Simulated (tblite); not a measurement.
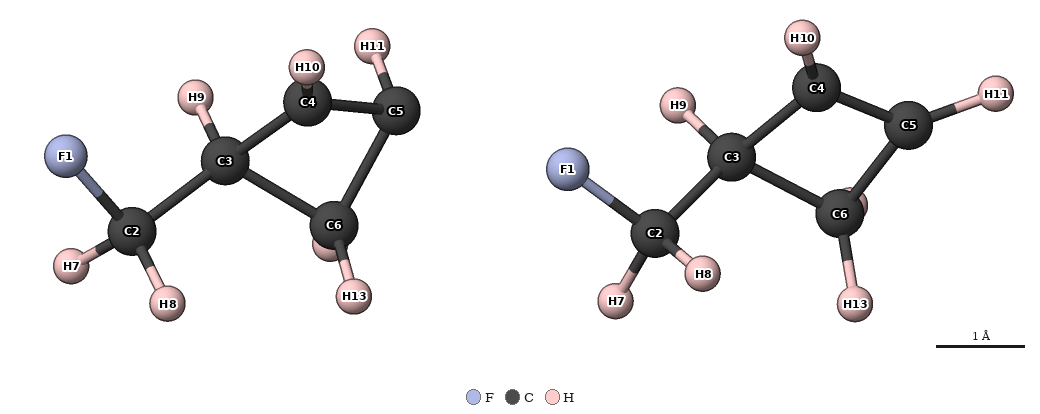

Two geometries of C5H7F (charge +1, multiplicity 2), drawn at one scale. One is the start of a relaxation, the other its converged end. Style: ball-and-stick. Shown from a free direction.

Level of theory: GFN2-xTB geometry optimisation, gas phase (tblite). 

Which geometry has the lower energy?

Answer. The right one is the relaxed one. The energy falls by 221.5 kJ/mol in 67 geometry steps. The atom that moves furthest after the best rigid fit is an H atom (1.52 Å). Largest moves by element: H 1.52 Å, C 0.35 Å, F 0.27 Å. Near-neighbour distances that change, for instance: C–C 1.505 → 1.354 Å, C–C 1.483 → 1.536 Å, C–F 1.389 → 1.347 Å, C–C 1.535 → 1.493 Å. Bond angles that change, for instance: C–C–H 107.7° → 134.1°, C–C–H 107.7° → 130.3°, C–C–C 84.3° → 94.5°. Groups turn about C–C by about 20°.

Time and hardware: the GFN2-xTB geometry optimisation behind this (13 atoms in its input) took 0.25 s of wall time on one thread of Arm Neoverse V2, with a peak memory of 0.18 GiB. The host was shared with other jobs, which can slow a run.
